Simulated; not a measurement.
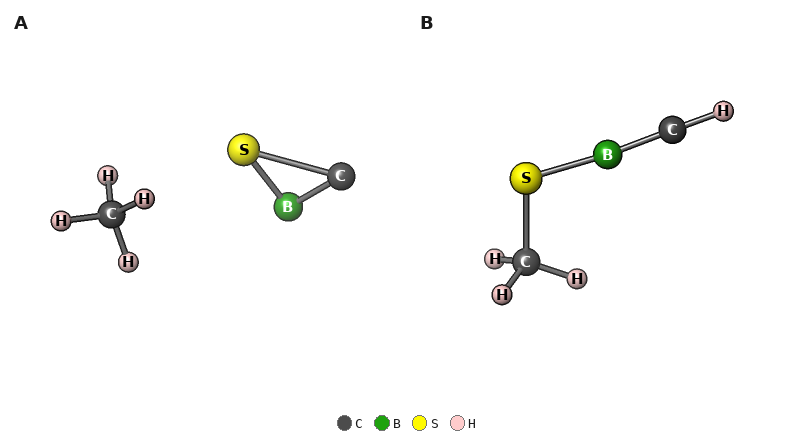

2 stationary structures of one formula. Charge +1, singlet. Geometries: PBE0-D4/def2-TZVP. Electronic energies: RHF-CCSD(T) (frozen core)/def2-TZVPP, without zero-point energy. No frequency run is at hand to confirm each as a minimum. Each is one conformer, not always the lowest.

Rank them by energy, lowest first.

B is lowest (Cs); A lies 288.5 kJ/mol above it (C1).

Of two timed runs behind this (CCSD(T)/def2-TZVPP; inputs of 8 atoms), the shorter took 55 s of wall time and the longer 56 s, on 2 threads of Arm Neoverse V1. The hosts were shared with other jobs. The program was a development build.
